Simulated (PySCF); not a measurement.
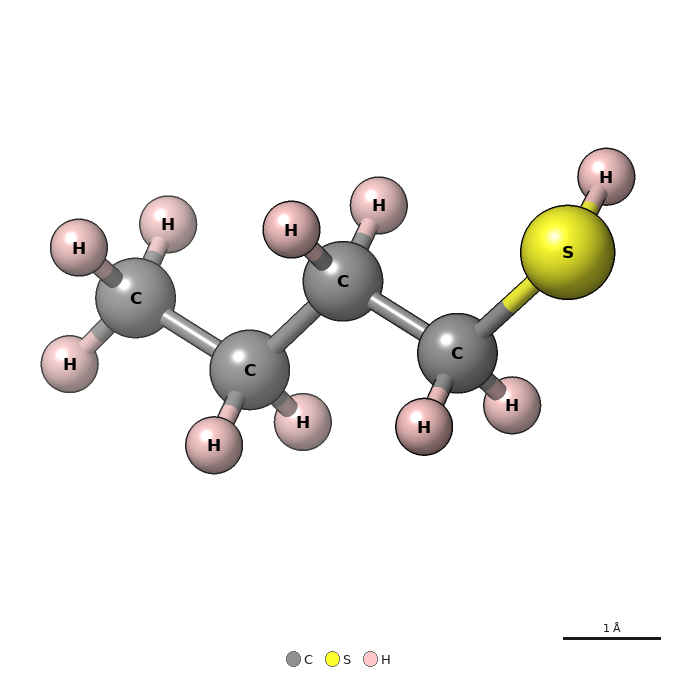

Atoms fade into the background with distance from the viewer. Computed geometry: PBE0-D3(BJ)/def2-SVP optimisation. No frequency run is at hand to confirm it as a minimum. Masses are those of the most abundant isotopes; constants are for the rigid equilibrium geometry.

Question: What kind of rotor is it, and what are its rotational constants in GHz?

Answer: An asymmetric top (C1): A = 16.3, B = 1.31, C = 1.26 GHz. Ray's parameter κ is −0.99, close to the prolate limit.

Cost: the PBE0-D3(BJ)/def2-SVP geometry optimisation behind this (15 atoms in its input) took 16 s of wall time on one thread (processor not recorded).
